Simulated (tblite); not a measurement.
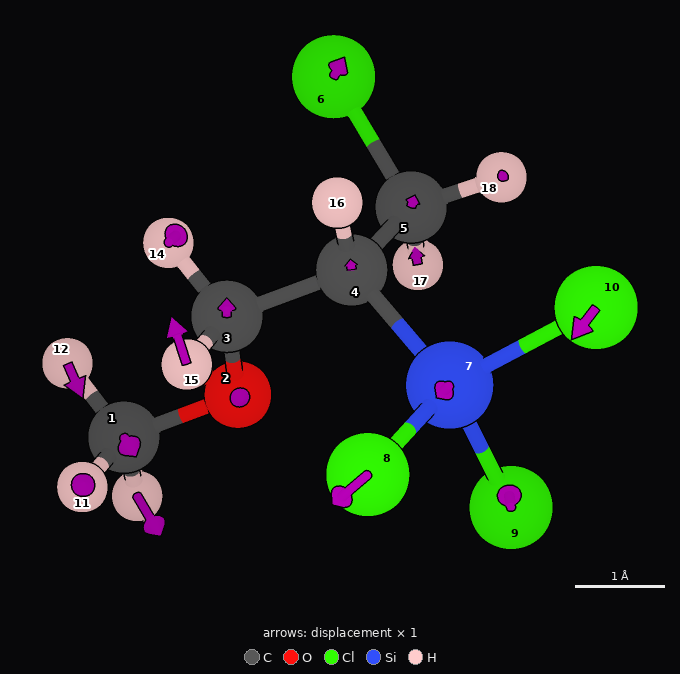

A relaxation of C4H8Cl4OSi. The starting structure is drawn; purple arrows show the displacements, at their true length. The two geometries are superimposed by the best rigid fit.

The picture is a ball-and-stick view, seen at a tilt.

All numbers below come from GFN2-xTB geometry optimisation, gas phase (tblite 0.8.0). 

Describe the change and its energy.

Over 118 geometry steps the energy falls by 20.1 kJ/mol. A Cl atom moves most after the best rigid fit: 0.86 Å. By element the largest moves are Cl 0.86 Å, H 0.82 Å, C 0.42 Å, Si 0.33 Å, O 0.29 Å. Some distances before and after: C–Si 1.868 → 1.927 Å, Cl–Si 2.048 → 2.013 Å, C–O 1.437 → 1.405 Å, C–H 1.117 → 1.093 Å. Bond angles that change, for instance: C–C–Si 113.7° → 107.7°, Si–C–H 105.4° → 110.1°, C–Si–Cl 110.4° → 105.9°. Among other motions, groups turn about C–C by about 25°.

Run time: the GFN2-xTB geometry optimisation behind this (18 atoms in its input) took 3.1 s of wall time on one thread of Arm Neoverse N1, with a peak memory of 0.18 GiB. The host was shared with other jobs, which can slow a run.
